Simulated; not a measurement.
# Geometry relaxation, with input and output: Be

Be (P6₃/mmc, 2 atoms in the cell), computed with DFT, PBE, PAW with the program's default frozen-core files, scalar-relativistic, no spin polarisation.

Its volume is 0.60 times that of the source entry. It belongs to a series of runs on one base structure; here: shape and atoms relaxed at 0.6 of the volume. Figures and captions count atoms from 1; the log counts them from 0 in places.

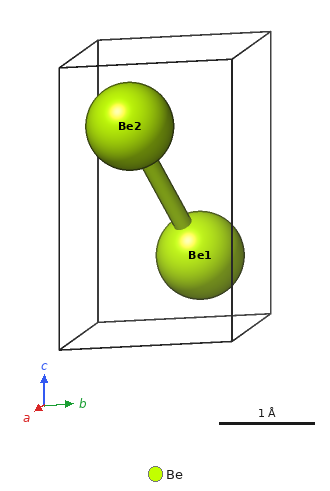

**Figure 1.** The structure as given in the input (ball-and-stick view of the cell of the calculation, seen slightly off an axis; atoms are numbered from 1 in the order of the input). An atom can appear more than once, as a periodic image. Near neighbours in the periodic cell (some may lie outside the picture): Be has 12 Be at 1.86 to 1.91 Å.

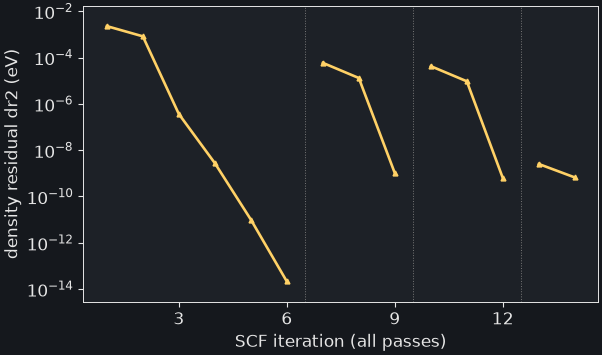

**Figure 2.** Convergence of the self-consistent field: density residual dr2 against the SCF iteration. The dotted lines part the SCF passes of the relaxation: geometry steps, rejected trials and re-solves on a re-selected basis. The passes take 6, 3, 3 and 2 iterations.

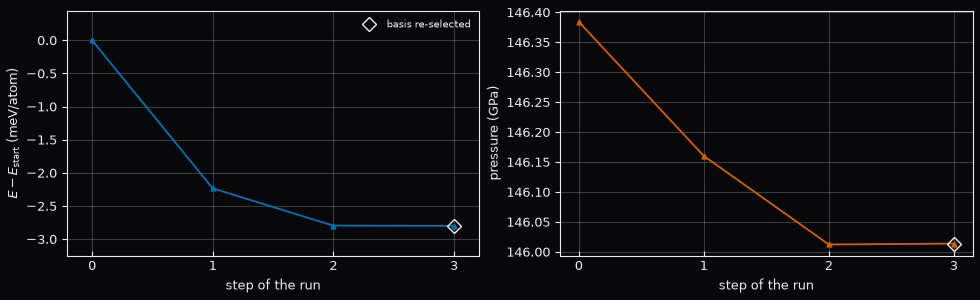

**Figure 3.** Progress of the relaxation, step by step (the first geometry is step 0 here and step 1 in the log).

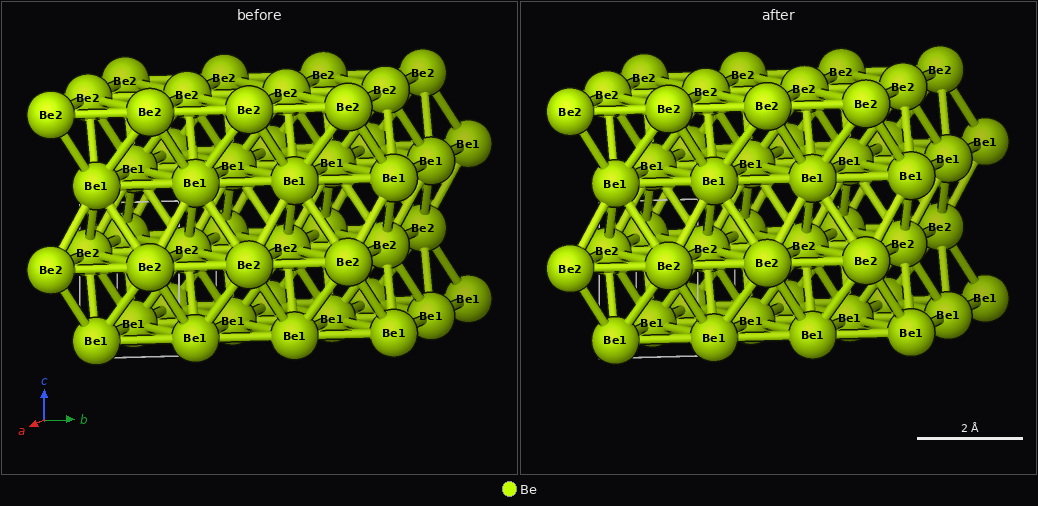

**Figure 4.** Before (left) and after (right) the relaxation, at one scale (ball-and-stick view of the cell of the calculation, repeated 3 × 4 × 2, seen slightly off an axis). No atom moves by more than 0.005 Å relative to the cell. The drawn cell changes at constant volume: a = b 1.908 → 1.898 Å (−0.6 %), c 3.008 → 3.041 Å (+1.1 %). Among the contacts that change: Be1–Be1 1.908 → 1.898 Å, Be1–Be2 1.864 → 1.874 Å. The space group stays P6_3/mmc (No. 194). The energy falls by 2.8 meV per atom in 2 geometry steps. All forces vanish by symmetry, so only the cell relaxes. The pressure goes from 146.38 to 146.01 GPa. A last SCF at the same geometry on a re-selected plane-wave basis shifts the energy by next to nothing (0.0 meV per atom). (Atoms are counted from 1 in the order of the input.)

These pictures come from the run below.

## Input file
```yaml
crystal:
  lattice:
    - [1.9081871683, 0.0, 0.0]
    - [-0.9540935841, 1.6525385629, 0.0]
    - [0.0, 0.0, 3.0077029446]
  atoms:
    - { symbol: Be, position: [0.3333333333, 0.6666666667, 0.25] }
    - { symbol: Be, position: [0.6666666667, 0.3333333333, 0.75] }
kpoints:
  mp_grid: { grid: [19, 19, 11] }
scf:
  occupations: { method: fermi_dirac, width: 0.08 }
hamiltonian:
  xc: pbe
  pseudopotentials: { kind: paw }
output:
  forces: true
  stress: true
relax:
  f_tol: 0.005
  max_steps: 30
  cell: { stress_tol: 0.35, fix: [volume] }
```

Launched with:
```bash
dft run input.yaml --threads 1 --pin off --max-ram 2048MiB --backend cpu --events-out ev --progress --plain --runs-dir out
```

## The program's output
```
Engine: dft, aarch64-unknown-linux-gnu
Pseudopotentials: kind: paw
Pseudopotential: Be, paw, valence charge 2, recommended cutoff 420 eV (normal), Be.paw
Functional definition: PBE
  parameter kappa = 0.804
  parameter beta = 0.06672455060314922
  exchange = pbe_x(kappa = kappa, mu = beta*pi^2/3)
  correlation = pbe_c(beta = beta)
Crystal: 2 atoms, lattice volume = 9.484 Å³
Basis set: ecut = 420 eV, 185 PW (Γ), exchange–correlation on 30×30×48 points (8 copies of the dense FFT grid, shifted against one another)
Bands: 6, of which v1, the nominal top of the filled ones, is band 2 counted from 1 (1 counted from 0)
Symmetry: 24 space group operations
Space group: P63/mmc (ITA 194), of the structure as read, at distance tolerance 2.1e-5 Å
k-points: 240 of 3971
Non-local potential: Be, projectors of the file, l = 0: 2, l = 1: 2, l = 2: 1
PAW form: soft (Blöchl's): semilocal exchange-correlation on the pseudo side does not see the compensation charge
PAW one-centre angular grid: Be, 110 points (default); XC on 64 Gauss nodes
Initial density: superposition of atomic densities (neutral atoms: chi_scale 0, normalization atom), corrected by the library's trained network
Initial wavefunctions: pseudopotential atomic-orbital guess
Functional: x = pbe(κ = 0.804, μ = 0.2195149727645171), c = pbe(β = 0.06672455060314922)
SCF iter   1: F=—  HF=-183.542695 eV  |F-HF|=—  |Δ(HF+E_count)|=         —  Δρ=7.17e-3  dr2=2.28e-3  ethr=1.77e-3  ⟨swp⟩=5.1  Hψ=12572  notcnv=0
preconditioner: auto → none  [metal: Δε(μ)=0.157 eV  Ē_g=18.400 eV  σ=0.080 eV  W_gap=0.41  n_scr=2 (ndim 8)  ℏωp=24.1 eV  f_vac=0.000  D(μ)=0.07/eV (n_scr^D=0)  sad-step TF]
SCF iter   2: F=—  HF=-183.543253 eV  |F-HF|=—  |Δ(HF+E_count)|=   5.58e-4  Δρ=4.28e-3  dr2=8.26e-4  ethr=5.70e-5  ⟨swp⟩=1.0  Hψ=3360  notcnv=0
SCF iter   3: F=—  HF=-183.543219 eV  |F-HF|=—  |Δ(HF+E_count)|=   3.36e-5  Δρ=8.57e-5  dr2=3.65e-7  ethr=2.07e-5  ⟨swp⟩=1.0  Hψ=1440  notcnv=0
SCF iter   4: F=—  HF=-183.543206 eV  |F-HF|=—  |Δ(HF+E_count)|=   1.30e-5  Δρ=8.20e-6  dr2=2.76e-9  ethr=9.12e-9  ⟨swp⟩=2.2  Hψ=1919  notcnv=0
iter 5 did not close the SCF: its close was put off for the readings that it lacked (scf_convergence_deferred on its scf_iter line)
SCF iter   5: F=-183.543206 eV  HF=-183.543206 eV  |F-HF|=3.81e-12  |Δ(HF+E_count)|=  3.32e-11  Δρ=5.96e-7  dr2=1.01e-11  ethr=6.90e-11  ⟨swp⟩=1.0  Hψ=1441  notcnv=0
SCF iter   6: F=-183.543206 eV  HF=-183.543206 eV  |F-HF|=5.68e-14  |Δ(HF+E_count)|=  5.94e-12  Δρ=3.06e-8  dr2=2.14e-14  ethr=1.00e-12  ⟨swp⟩=1.0  Hψ=3605  notcnv=0
SCF 1 converged in 6 iterations: F = -183.543206 eV  dr2 = 2.14e-14
  greatest PAW one-centre occupation: 0.521 electrons in one spin orbital (limit 2), on the Be atom at site 1 (counted from 0), in its partial waves of l = 0
relax step   1: F+E_penalty+E_count = -183.54320633 eV  Δ(F+E_penalty+E_count) = +0.000e0 eV  max|allowed force component| = 2.035e-16 eV/Å  Δτ_max = 0.0000 Å  P = +146.384 GPa  Ω = 9.484 Å³  fix = [volume]  reactions: volume +146.384 GPa  (6 SCF iters, dr2 threshold 1.00e-7 eV, accepted)
Initial density: handed on by an earlier stage of this run
Initial wavefunctions: those handed on with the density
iter 1 solved again at ethr=1.49e-6 eV; its pass at ethr=3.10e-3 eV (dr2=5.96e-5 eV) is discarded
SCF iter   1: F=—  HF=-183.547701 eV  |F-HF|=—  |Δ(HF+E_count)|=         —  Δρ=1.06e-3  dr2=5.91e-5  ethr=1.49e-6  ⟨swp⟩=1.9  Hψ=13830  notcnv=0
preconditioner: auto → none  [metal: Δε(μ)=0.179 eV  Ē_g=18.425 eV  σ=0.080 eV  W_gap=0.45  n_scr=2 (ndim 8)  ℏωp=24.1 eV  f_vac=0.000  D(μ)=0.06/eV (n_scr^D=0)]
SCF iter   2: F=—  HF=-183.547674 eV  |F-HF|=—  |Δ(HF+E_count)|=   2.63e-5  Δρ=5.02e-4  dr2=1.31e-5  ethr=1.48e-6  ⟨swp⟩=1.0  Hψ=1440  notcnv=0
SCF iter   3: F=-183.547672 eV  HF=-183.547672 eV  |F-HF|=5.94e-11  |Δ(HF+E_count)|=   2.51e-6  Δρ=5.12e-6  dr2=1.02e-9  ethr=5.00e-9  ⟨swp⟩=3.0  Hψ=4537  notcnv=0
SCF 2 converged in 3 iterations: F = -183.547672 eV  dr2 = 1.02e-9
  greatest PAW one-centre occupation: 0.520 electrons in one spin orbital (limit 2), on the Be atom at site 1 (counted from 0), in its partial waves of l = 0
relax step   2: F+E_penalty+E_count = -183.54767172 eV  Δ(F+E_penalty+E_count) = -4.465e-3 eV  max|allowed force component| = 1.665e-16 eV/Å  Δτ_max = 0.0000 Å  P = +146.160 GPa  Ω = 9.484 Å³  energy of the carried Pulay correction = -2.730e-6 eV  fix = [volume]  reactions: volume +146.160 GPa  (3 SCF iters, dr2 threshold 2.00e-7 eV, accepted)
iter 1 solved again at ethr=1.07e-6 eV; its pass at ethr=3.10e-3 eV (dr2=4.29e-5 eV) is discarded
SCF iter   1: F=—  HF=-183.548827 eV  |F-HF|=—  |Δ(HF+E_count)|=         —  Δρ=9.00e-4  dr2=4.25e-5  ethr=1.07e-6  ⟨swp⟩=1.9  Hψ=13548  notcnv=0
preconditioner: auto → none  [metal: Δε(μ)=0.195 eV  Ē_g=18.444 eV  σ=0.080 eV  W_gap=0.46  n_scr=2 (ndim 8)  ℏωp=24.1 eV  f_vac=0.000  D(μ)=0.05/eV (n_scr^D=0)]
SCF iter   2: F=—  HF=-183.548799 eV  |F-HF|=—  |Δ(HF+E_count)|=   2.79e-5  Δρ=4.26e-4  dr2=9.45e-6  ethr=1.06e-6  ⟨swp⟩=1.0  Hψ=1440  notcnv=0
SCF iter   3: F=-183.548797 eV  HF=-183.548797 eV  |F-HF|=6.68e-11  |Δ(HF+E_count)|=   1.81e-6  Δρ=4.09e-6  dr2=6.28e-10  ethr=5.00e-9  ⟨swp⟩=2.9  Hψ=4415  notcnv=0
SCF 3 converged in 3 iterations: F = -183.548797 eV  dr2 = 6.28e-10
relax step   3: F+E_penalty+E_count = -183.54879722 eV  Δ(F+E_penalty+E_count) = -1.125e-3 eV  max|allowed force component| = 1.388e-16 eV/Å  Δτ_max = 0.0000 Å  P = +146.012 GPa  Ω = 9.484 Å³  energy of the carried Pulay correction = -4.973e-6 eV  fix = [volume]  reactions: volume +146.012 GPa  (3 SCF iters, dr2 threshold 2.00e-7 eV, accepted)
Initial wavefunctions: pseudopotential atomic-orbital guess (no wavefunctions were taken with the density)
iter 1 solved again at ethr=6.74e-10 eV; its pass at ethr=3.10e-3 eV (dr2=2.70e-8 eV) is discarded
SCF iter   1: F=—  HF=-183.548826 eV  |F-HF|=—  |Δ(HF+E_count)|=         —  Δρ=1.51e-5  dr2=2.53e-9  ethr=6.74e-10  ⟨swp⟩=3.1  Hψ=16928  notcnv=0
preconditioner: auto → none  [metal: Δε(μ)=0.196 eV  Ē_g=18.444 eV  σ=0.080 eV  W_gap=0.46  n_scr=2 (ndim 8)  ℏωp=24.1 eV  f_vac=0.000  D(μ)=0.05/eV (n_scr^D=0)]
SCF iter   2: F=-183.548805 eV  HF=-183.548805 eV  |F-HF|=2.12e-9  |Δ(HF+E_count)|=   2.14e-5  Δρ=7.55e-6  dr2=6.65e-10  ethr=2.45e-11  ⟨swp⟩=2.0  Hψ=4565  notcnv=0
SCF 4 converged in 2 iterations: F = -183.548805 eV  dr2 = 6.65e-10
relax step   4: F+E_penalty+E_count = -183.54880479 eV  Δ(F+E_penalty+E_count) = -7.570e-6 eV  max|allowed force component| = 2.776e-16 eV/Å  Δτ_max = 0.0000 Å  P = +146.014 GPa  Ω = 9.484 Å³  fix = [volume]  reactions: volume +146.014 GPa  stress off target by 3.23e-2 GPa on what of the cell is left free  SCF on the basis re-selected at this cell (its energy is not comparable with the rows above)  (2 SCF iters)
basis re-selected at this cell: Δ(F+E_penalty+E_count) = -7.570e-6 eV, ΔP = +0.001 GPa vs the last step (what re-selecting the basis moved, of the pressure what is left beyond the Pulay correction that the steps carried, after the strain that the cell walked since its last selection, with what the two solves' SCF thresholds leave and, on support functions, any second-order correction that the steps lacked; it is no measure of the basis error at this ecutwfc). This SCF's stress stands 3.23e-2 GPa from its target on what of the cell is left free (relax.cell.stress_tol is 3.50e-1 GPa) and its largest allowed force component is 2.78e-16 eV/Å (relax.f_tol is 5.00e-3 eV/Å): within both
SCF converged after 2 iterations
Free energy (F): -183.548805 eV
Harris-Foulkes:  -183.548805 eV  (|F-HF|=2.12e-9)
Internal energy: -183.547622 eV  (E = F + TS)
E sigma→0 (E₀):  -183.548214 eV
Entropy (-TS):   -0.001182 eV (-0.591 meV/atom)
Fermi energy:    13.805030 eV
--- Per-component energies (eV) ---
  E_band       = 28.534127
  E_kinetic    = 58.492478
  E_local      = 9.891403  (includes V_loc(G=0)·N_el)
  E_nonlocal   = 12.341034
  E_hartree    = 0.159168
  E_xc         = -44.970389
  E_vxc        = -48.511053  (∫ρ·V_xc dr)
  E_paw        = -120.450264  (= ΣΔE_a)
  E_vpaw       = -3.998062  (= ΣTr[D̂ρ^β])
  E_aug_tail   = -0.000001  (compensation charges beyond the density's cutoff)
  E_ewald      = -99.011050
  E_smearing   = -0.001182  (= −TS)
  E_closure    = 0.000000  (closes the sum)
  Σ components = -183.548805   (vs F -183.548805, Δ=0.00e0)
--- Forces (eV/Å), atoms counted from 1 ---
  atom   1  Be     0.00000000    -0.00000000    -0.00000000
  atom   2  Be    -0.00000000     0.00000000     0.00000000
  max |Σ_I F_I| component: 1.11e-16 eV/Å
--- Stress (GPa, compression-positive) ---
      146.029843      -0.000000       0.000000
       -0.000000     146.029843       0.000000
        0.000000       0.000000     145.981428
  P = ⅓ Tr σ = 146.0137 GPa (1460.137 kbar)
--- Relaxed structure (3 steps of the walk, 3 accepted, 1 SCFs on fresh bases) ---
  F+E_penalty+E_count = -183.54880479 eV   max|allowed force component| = 2.776e-16 eV/Å   (the final SCF, on the basis selected at the relaxed cell)
  cell:  # Å, volume = 9.4843 Å³
    - [1.8976415266823856, -2.87080070141574e-11, -2.96777159552303e-30]
    - [-0.948820763316331, 1.6434057693975856, 1.6993148799439376e-19]
    - [1.094627227145976e-33, 3.092838184157165e-19, 3.041224860619908]
  atoms:
    - { symbol: Be, position: [0.33333333333333326, 0.6666666666666665, 0.24999999999999997] }
    - { symbol: Be, position: [0.6666666666666665, 0.33333333333333326, 0.7499999999999999] }
```

## Trajectory as extended XYZ (Å, eV, eV/Å), 4 frames, from step=1 to step=4
```
2
Lattice="1.9082 0.0000 0.0000 -0.9541 1.6525 0.0000 0.0000 0.0000 3.0077" Properties=species:S:1:pos:R:3:forces:R:3 step=1 energy=-183.54321 pressure_GPa=146.38
Be    0.0000    1.1017    0.7519    0.0000   0.0000   0.0000
Be    0.9541    0.5508    2.2558    0.0000   0.0000   0.0000
2
Lattice="1.9024 0.0000 0.0000 -0.9512 1.6475 0.0000 0.0000 0.0000 3.0261" Properties=species:S:1:pos:R:3:forces:R:3 step=2 energy=-183.54767 pressure_GPa=146.16
Be    0.0000    1.0983    0.7565    0.0000   0.0000   0.0000
Be    0.9512    0.5492    2.2696    0.0000   0.0000   0.0000
2
Lattice="1.8976 0.0000 0.0000 -0.9488 1.6434 0.0000 0.0000 0.0000 3.0412" Properties=species:S:1:pos:R:3:forces:R:3 step=3 energy=-183.54880 pressure_GPa=146.01
Be    0.0000    1.0956    0.7603    0.0000   0.0000   0.0000
Be    0.9488    0.5478    2.2809    0.0000   0.0000   0.0000
2
Lattice="1.8976 0.0000 0.0000 -0.9488 1.6434 0.0000 0.0000 0.0000 3.0412" Properties=species:S:1:pos:R:3:forces:R:3 step=4 energy=-183.54880 pressure_GPa=146.01
Be    0.0000    1.0956    0.7603    0.0000   0.0000   0.0000
Be    0.9488    0.5478    2.2809    0.0000   0.0000   0.0000
```

## Key numbers

```csv
quantity,value
outcome,converged
space group (tolerance 0.01 Å),P6₃/mmc (194)
electrons treated,4
free energy,−183.5488 eV
Fermi energy,13.805 eV
pressure,146.01 GPa
final volume,9.48 Å³
largest force (length of the vector) at the end,under 0.001 eV/Å
final cell,"a = 1.898 Å, b = 1.898 Å, c = 3.041 Å, α = 90.00°, β = 90.00°, γ = 120.00°"
hardware,"1 thread of Arm Neoverse V1, 24 GiB of memory available, shared host"
wall time,4.5 s
peak memory,0.28 GiB
```

The cell is under a pressure of 146 GPa at this level, so it is not at its equilibrium volume.
